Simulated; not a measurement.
# Pd/BeO/Pd: predicting the conductance of a thicker barrier

**Method.** Plane waves with PAW datasets, PBE. Interfaces are relaxed in a short slab (with D3(BJ) where the barrier is layered), set between ideal electrode layers that go on as semi-infinite leads, and the zero-bias conductance G at 300 K comes from T(E) on a typed mesh. The error is the largest of the program's estimates from energy step, mesh, the leads' potential steps and neutrality; its separate bound for narrow resonances between the energies solved isn't counted and can be far larger. The lower electrode is Pd (fcc 111), the upper Pd (fcc 111) and the barrier BeO (wurtzite 0001), on a net of side 2.748 Å; d is the distance between the electrodes' last planes.

The runs shown:

```tsv
planes in the barrier	d (Å)	G (S/m²)	error (%)	lead step (meV)
4	7.22	7.53e13	7	8
8	11.61	1.56e12	7	8
```

Task: A further run has 12 planes, d = 16.00 Å. Fit G ∝ exp(−βd) to the rows shown and predict its conductance.

**Worked fit.** Through two points, β = ln(7.53e13 / 1.56e12) / (11.61 − 7.22) = 3.88 / 4.39 = 0.884 Å⁻¹. From the last point shown, G = 1.56e12 × exp(−0.884 × 4.39) = 3.21e10 S/m².

What the calculation gave: The run gave 3.51e10 S/m², with an error estimate of 7 % and a lead step of 8 meV. The prediction is 0.914 times that, a miss under 10 %.

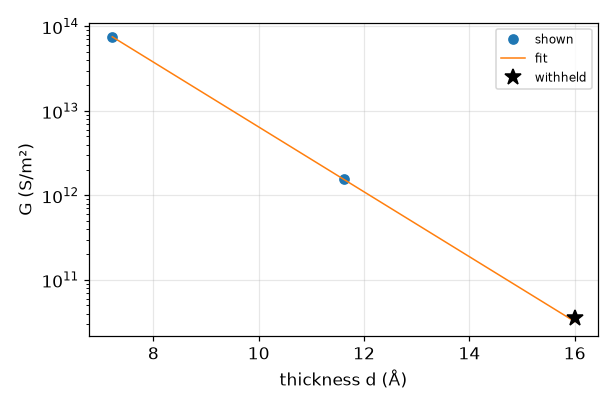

Fit and withheld run.

Caveats: The interfaces are ideal, one cell wide, strained to a common net and relaxed from one registry with their symmetry kept. PBE's gaps are too small, so true decay constants are likely larger where the Fermi level lies deep in a gap. No spin-orbit coupling, phonons, disorder or image charges enter. The rows shown are chosen by tests on error estimates (under 100 to 120 %), lead steps (under 150 meV, though the program warns over 25), intact interfaces and, for fits, a steady trend in the rows shown; the data set holds 414 series of this kind, and not all pass.

Measured cost of this study's runs, whether or not they are used above (PBE, cutoff 420 eV), all on 4 threads of Arm Neoverse V2, shared host:

| run | formula | atoms | k-mesh | wall time |
| --- | --- | --- | --- | --- |
| cell relaxation | Pd | 3 | 18×18×5 | 7.2 s |
| relaxation of atoms | BePd2O | 16 | 12×12×1 | 98 s |
| SCF and transmission | BePd8O | 20 | 12×12×1 | 2.7 min |
| SCF and transmission | BePd4O | 24 | 12×12×1 | 3.4 min |
| SCF and transmission | Be3Pd8O3 | 28 | 12×12×1 | 5.6 min |

[Logs are printed without paths, hosts, clocks, repeated set-up lines and the standing remarks that a program may print on its own settings, such as how far it seeks lower states.]
